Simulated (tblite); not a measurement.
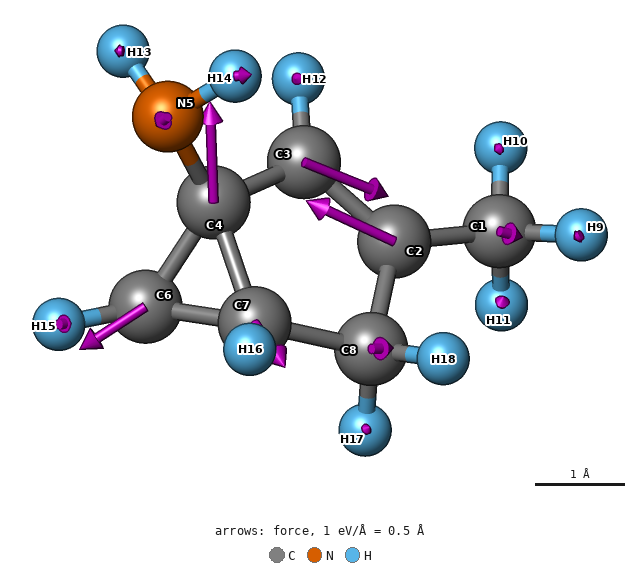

Starting geometry of C7H10N (multiplicity 2) with the computed forces as purple arrows. A ball-and-stick model, seen at a tilt.

The calculation used GFN2-xTB geometry optimisation, gas phase in tblite 0.8.0. 

Q: What follows when this structure is relaxed?

A: It isn't relaxed: the largest force vector, on C4, is 2.39 eV/Å. The final displacements have little in common with the starting forces (cosine between the two patterns 0.00). The energy falls by 0.287 eV in 86 geometry steps. The largest moves after the best rigid fit, 1.15 Å, are those of H13 and H14. By element the largest moves are H 1.15 Å, N 0.19 Å, C 0.18 Å. Near-neighbour distances that change, for instance: C4–C7 1.504 → 1.572 Å, C4–C6 1.431 → 1.468 Å, C4–N5 1.458 → 1.423 Å, C2–C3 1.363 → 1.329 Å. Bond angles that change, for instance: H13–N5–H14 105.8° → 110.3°, C3–C2–C8 108.7° → 111.8°, C6–C7–C8 121.8° → 119.0°. Among other motions, torsion angles change about C4–N5 by about 85°. Cost: 0.43 s on 1 thread of Arm Neoverse V2, with other jobs on the host.
